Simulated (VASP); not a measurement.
# Bands of 1T-PtSe₂ monolayer along high-symmetry lines, by element

1T-PtSe₂ monolayer, with a = 3.703 Å in the plane. Computed with PBE in VASP (a plane-wave cutoff of 350 eV and 9 × 9 × 1 k-points). The size of the dots shows how much of each state lies on each element, as shares of the weight projected on atoms.

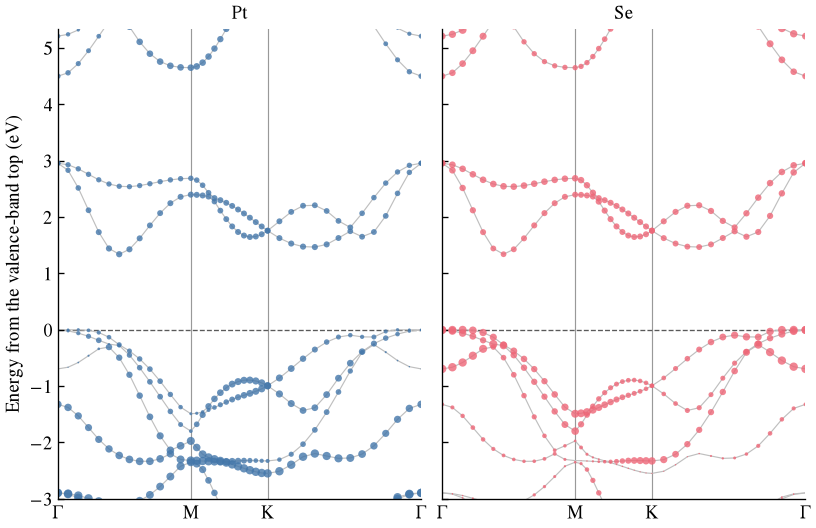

At the valence-band top, between Γ and M (about 15 % of the way from Γ), 86 % of the weight lies on Se and 14 % on Pt. At the conduction-band bottom, between Γ and M (about 46 % of the way from Γ), 54 % of the weight lies on Pt and 46 % on Se. On the lines shown, the highest filled state is between Γ and M (about 15 % of the way from Γ), the lowest empty one between Γ and M (about 46 % of the way from Γ). That makes an indirect gap of 1.34 eV. Vertical transitions start at 1.57 eV, between Γ and M (about 38 % of the way from Γ). Another maximum, between Γ and K (about 8 % of the way from Γ), lies only 1 meV lower. PBE as a rule gives too small a gap, so the measured one is probably larger. Spin–orbit coupling is left out.

Measured cost: 38 s on 4 MPI ranks of AMD EPYC 7R43 (Zen 3), shared host (VASP, SCF and bands, PBE+D3(BJ), PtSe2, 3 atoms, k-mesh 9×9×1, cutoff 350 eV).
